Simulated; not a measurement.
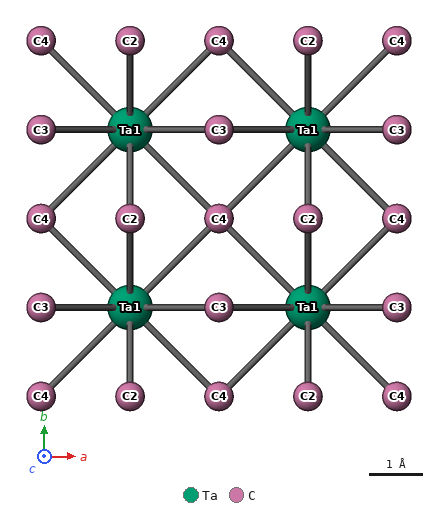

Starting structure of solid TaC3 (built on the Cu3Au (L1_2)_221 type) (coarse preliminary run). The picture is a ball-and-stick view of the cell of the calculation, seen along the c axis.

Case: Cu3Au (L1_2) type (Pm-3m, No. 221).

Computed with DFT PBE, scalar-relativistic, plane waves, PAW.

Input
```yaml
crystal:
  lattice:
    - [3.3765082876, 0.0, 0.0]
    - [0.0, 3.3765082876, 0.0]
    - [0.0, 0.0, 3.3765082876]
  atoms:
    - { symbol: Ta, position: [0.0, 0.0, 0.0] }
    - { symbol: C, position: [0.0, 0.5, 0.5] }
    - { symbol: C, position: [0.5, 0.0, 0.5] }
    - { symbol: C, position: [0.5, 0.5, 0.0] }
basis:
  ecutwfc: 420
kpoints:
  mp_grid: { grid: [6, 6, 6] }
hamiltonian:
  xc: pbe
scf:
  occupations: { method: gaussian, width: 0.1 }
  lower_state_search: "off"
output:
  forces: true
  stress: true
  eigenvalues: true
relax:
  adjacent_minimum: "off"
  f_tol: 0.04
  max_steps: 70
  cell: { stress_tol: 0.4 }
```

Run as
```bash
dft run input.yaml --threads 1 --pin off --max-ram 2560MiB --backend cpu --events-out ev --progress --plain --runs-dir out
```

Q: Predict the outcome.

A: Over 3 accepted moves (4 points after the start) the energy falls by 33.9 meV per atom. All forces vanish by symmetry, so only the cell relaxes. The pressure goes from −15.54 to −0.19 GPa. The SCF was repeated once at an unchanged geometry on a basis and grid sized afresh for the cell, which shifted the energy by 1.2 meV per atom at most. No atom moves by more than 0.005 Å relative to the cell. Cell: a = b = c 3.377 → 3.298 Å (−2.3 %). Volume −6.8 %. Near-neighbour distances that change, for instance: Ta1–Ta1 3.377 → 3.298 Å, Ta1–C2 2.388 → 2.332 Å. The space group stays Pm-3m (No. 221). Cost: 2.8 s on 1 thread of Intel(R) Xeon(R) 6975P-C (Granite Rapids) (shared host), peak memory 0.33 GiB.

The structure at the end:

```
CELL_PARAMETERS angstrom
3.29789 0.00000 0.00000
0.00000 3.29789 0.00000
0.00000 0.00000 3.29789
ATOMIC_POSITIONS crystal
Ta 0.00000 0.00000 0.00000
C 0.00000 0.50000 0.50000
C 0.50000 0.00000 0.50000
C 0.50000 0.50000 0.00000
```

The end point in the same view:

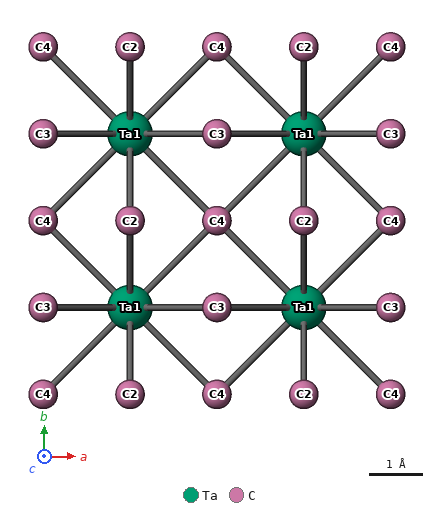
